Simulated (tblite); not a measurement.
# Ge2H6 (Ge(GeH3)H3) at GFN2-xTB

Aim: the electronic atomisation energy of Ge2H6 (Ge(GeH3)H3) at GFN2-xTB, from 3 runs. 

Program for the calculation: tblite 0.8.0.

14 further runs of the same task are left out: 14 set aside as unsound or not needed.

### 1 The molecule

The species is Ge2H6 (8 atoms), meant as a singlet with charge 0. SMILES: `[H][Ge]([H])([H])[GeH3]`. The shape was relaxed beforehand at GFN2-xTB.

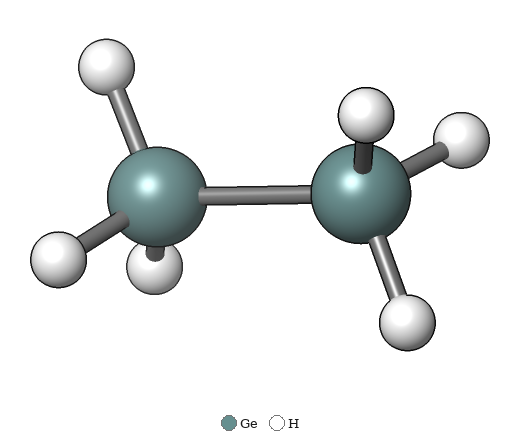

Viewed from a chosen angle; germanium teal, hydrogen white.

### 2 Vibrational wavenumbers at GFN2-xTB

The input, start.xyz:

```xyz
8

Ge    -0.003460     0.007954    -1.181596
Ge     0.002941    -0.006720     1.181727
H      0.803115     1.110860     1.777291
H      0.577610    -1.263166     1.760563
H     -1.366043     0.118730     1.776811
H      1.371999    -0.009389    -1.774735
H     -0.675792     1.213232    -1.764168
H     -0.710370    -1.171501    -1.775882
```

The input, run.py:

```python
import json
import numpy as np
from tblite.interface import Calculator
from tblite.interface import symbols_to_numbers
from ase.data import atomic_masses

symbols = list(map(str, np.loadtxt("start.xyz", skiprows=2, usecols=0, dtype=str, ndmin=1)))
numbers = np.array(symbols_to_numbers(symbols))
positions = np.loadtxt("start.xyz", skiprows=2, usecols=(1, 2, 3), ndmin=2) / 0.5291772

calc = Calculator("GFN2-xTB", numbers, positions, charge=0, uhf=0)
calc.set("verbosity", 0)
calc.set("accuracy", 0.01)
wfn = calc.singlepoint()
h = 0.005  # bohr
n = positions.size
H, D = np.zeros((n, n)), np.zeros((n, 3))
for a in range(n):
    g, d = [], []
    for sign in (1, -1):
        x = positions.ravel().copy()
        x[a] += sign * h
        calc.update(x.reshape(-1, 3))
        y = calc.singlepoint()
        g.append(y.get('gradient').ravel())
        d.append(y.get('dipole'))
    H[a], D[a] = (g[0] - g[1]) / (2 * h), (d[0] - d[1]) / (2 * h)
mass = np.repeat(atomic_masses[numbers], 3)
H = (H + H.T) / 2 / np.sqrt(np.outer(mass, mass))
# project out translations and rotations
com = positions - atomic_masses[numbers] @ positions / atomic_masses[numbers].sum()
T = [np.tile(v, len(numbers)) for v in np.eye(3)] + [np.cross(com, v).ravel() for v in np.eye(3)]
U, sv, _ = np.linalg.svd((np.array(T) * np.sqrt(mass)).T)
Q = U[:, (sv > 1e-3 * sv.max()).sum():]
w, V = np.linalg.eigh(Q.T @ H @ Q)
freq = np.sign(w) * np.sqrt(np.abs(w)) * 5140.487
inten = (((Q @ V).T / np.sqrt(mass)) @ D) ** 2
inten = inten.sum(axis=1) * 974.88
print(f"E = {wfn.get('energy'):.8f} Eh, max gradient {np.abs(wfn.get('gradient')).max():.2e} Eh/bohr")
print("mode   frequency/cm^-1   IR/(km/mol)")
for i, (v, s) in enumerate(zip(freq, inten), 1):
    print(f"{i:4d} {v:14.2f} {s:14.3f}")
zpe = freq[freq > 0].sum() / 2 / 219474.63
print(f"imaginary modes: {(freq < -10).sum()}, zero-point energy {zpe:.6f} Eh = {zpe * 627.5095:.4f} kcal/mol")
out = {k: np.asarray(wfn.get(k)).tolist() for k in ("energy", "gradient", "charges", "dipole", "orbital-energies", "orbital-occupations")}
out.update(symbols=symbols, positions=(positions * 0.529177210903).tolist(), frequencies=freq.tolist(), intensities=inten.tolist(), zpe=zpe)
json.dump(out, open("results.json", "w"))
```

The run is started by

```console
$ python run.py
```

The log of the run:

```text
E = -6.90146695 Eh, max gradient 2.51e-05 Eh/bohr
mode   frequency/cm^-1   IR/(km/mol)
   1          36.39          0.000
   2         271.13          0.000
   3         330.68         43.840
   4         330.69         43.840
   5         483.86          0.003
   6         483.89          0.003
   7         706.86       1306.693
   8         856.62          0.001
   9         866.06        270.263
  10         866.15        272.248
  11         870.97          5.257
  12         871.05          6.874
  13        1932.68          0.005
  14        1957.60        369.602
  15        2028.84          0.314
  16        2028.92          0.208
  17        2043.65       1010.349
  18        2043.74       1010.472
imaginary modes: 0, zero-point energy 0.043307 Eh = 27.1758 kcal/mol
```

Run time: 0.7 s. Hardware: 1 thread of Intel Xeon at 2.50GHz (Skylake/Cascade Lake), shared host.

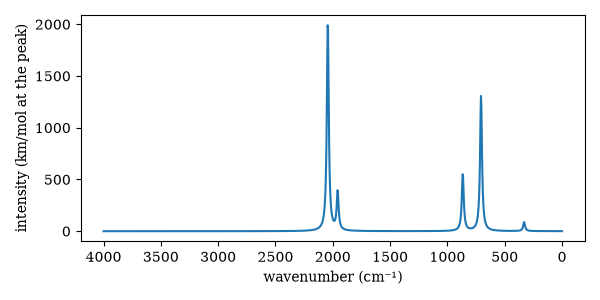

Harmonic infrared spectrum, unscaled, lines broadened by 10 cm⁻¹.

### 3 The Ge atom: the energy at GFN2-xTB

The input, start.xyz:

```xyz
1

Ge     0.000000     0.000000     0.000000
```

The input, calc.py:

```python
# GFN2-xTB single point
import json
import numpy as np
from tblite.interface import Calculator
from tblite.interface import symbols_to_numbers

symbols = list(map(str, np.loadtxt("start.xyz", skiprows=2, usecols=0, dtype=str, ndmin=1)))
numbers = np.array(symbols_to_numbers(symbols))
positions = np.loadtxt("start.xyz", skiprows=2, usecols=(1, 2, 3), ndmin=2) / 0.52917721

xtb = Calculator("GFN2-xTB", numbers, positions, charge=0, uhf=2)
xtb.set("verbosity", 0)
xtb.set("accuracy", 0.1)
xtb.add("spin-polarization", 1.0)
result = xtb.singlepoint()

print(f"Energy: {result.get('energy') * 2625.4996:.8f} kJ/mol")
eps = np.atleast_2d(result.get("orbital-energies")) * 27.211386
occ = np.atleast_2d(result.get("orbital-occupations"))
filled = occ.sum(axis=0) if eps.shape[0] == 1 else occ[0]
homo = np.nonzero(filled > 0.5)[0].max()
print("  MO   occupation   energy/eV")
for i in range(max(0, homo - 4), min(eps.shape[1], homo + 5)):
    print(f"{i + 1:4d} {filled[i]:10.4f} {eps[0, i]:12.4f}")
mu = result.get("dipole") * 2.541746
print(f"|mu|: {np.linalg.norm(mu):.4f} D, components " + " ".join(f"{c:.4f}" for c in mu))
q = result.get("charges")
print("Charges:", " ".join(f"{s}{i + 1}={c:+.4f}" for i, (s, c) in enumerate(zip(symbols, q))))
out = {k: np.asarray(result.get(k)).tolist() for k in ("energy", "gradient", "charges", "dipole", "orbital-energies", "orbital-occupations")}
out.update(symbols=symbols, positions=(positions * 0.529177210903).tolist())
json.dump(out, open("results.json", "w"))
```

Run the same way, it converges to -1.83519 Eh (log not shown).

### 4 The H atom: a single-point energy at GFN2-xTB

The input, xtb_job.py:

```python
import json
import numpy as np
from tblite.interface import Calculator

symbols = ["H"]
numbers = np.array([1])
positions = np.array([  # bohr
    [0.000000, 0.000000, 0.000000],
])

calc = Calculator("GFN2-xTB", numbers, positions, charge=0, uhf=1)
calc.set("verbosity", 0)
calc.set("accuracy", 0.1)
calc.add("spin-polarization", 1.0)
result = calc.singlepoint()

print(f"Energy: {result.get('energy') * 2625.4996:.8f} kJ/mol")
eps = np.atleast_2d(result.get("orbital-energies")) * 27.211386
occ = np.atleast_2d(result.get("orbital-occupations"))
filled = occ.sum(axis=0) if eps.shape[0] == 1 else occ[0]
homo = np.nonzero(filled > 0.5)[0].max()
print(f"HOMO {eps[0, homo]:.4f} eV")
if homo + 1 < eps.shape[1]:
    print(f"LUMO {eps[0, homo + 1]:.4f} eV, gap {eps[0, homo + 1] - eps[0, homo]:.4f} eV")
mu = result.get("dipole") * 2.541746
print(f"|mu|: {np.linalg.norm(mu):.4f} D, components " + " ".join(f"{c:.4f}" for c in mu))
q = result.get("charges")
print("Charges:", " ".join(f"{s}{i + 1}={c:+.4f}" for i, (s, c) in enumerate(zip(symbols, q))))
out = {k: np.asarray(result.get(k)).tolist() for k in ("energy", "gradient", "charges", "dipole", "orbital-energies", "orbital-occupations")}
out.update(symbols=symbols, positions=(positions * 0.529177210903).tolist())
json.dump(out, open("results.json", "w"))
```

Run the same way, it converges to -0.42930 Eh (log not shown).

### 5 Summary of results

Level: GFN2-xTB.

| quantity | value |
| --- | --- |
| molecule: total energy | -6.90147 Eh |
| molecule: dipole moment | 0.00 D |
| molecule: HOMO energy | -11.16 eV |
| molecule: LUMO energy | -4.67 eV |
| molecule: HOMO–LUMO gap | 6.49 eV |
| molecule: largest force on an atom | 0.002 eV/Å |
| molecule: lowest harmonic wavenumber | 36 cm⁻¹ |
| molecule: highest harmonic wavenumber | 2044 cm⁻¹ |
| molecule: zero-point energy | 113.7 kJ/mol |
| Ge atom: total energy | -1.83519 Eh |
| Ge atom: dipole moment | 0.00 D |
| Ge atom: HOMO energy (as the program lists it) | -6.84 eV |
| Ge atom: LUMO energy (as the program lists it) | 0.39 eV |
| Ge atom: largest force on an atom | 0.000 eV/Å |
| H atom: total energy | -0.42930 Eh |
| H atom: dipole moment | 0.00 D |
| H atom: HOMO energy (as the program lists it) | -12.66 eV |
| H atom: largest force on an atom | 0.000 eV/Å |
| electronic atomisation energy | 17.832 eV |

**Reading.** Taking the molecule apart into free atoms costs 17.83 eV (411 kcal/mol), before zero-point energy and without spin-orbit coupling. Tight-binding and semi-empirical models aren't fitted to free atoms, so this value can be far from the true one. All 18 modes (molecule) are real, so the shape is a minimum at this level. Mulliken charges (molecule) run from -0.03 on H4 to +0.08 on Ge1.
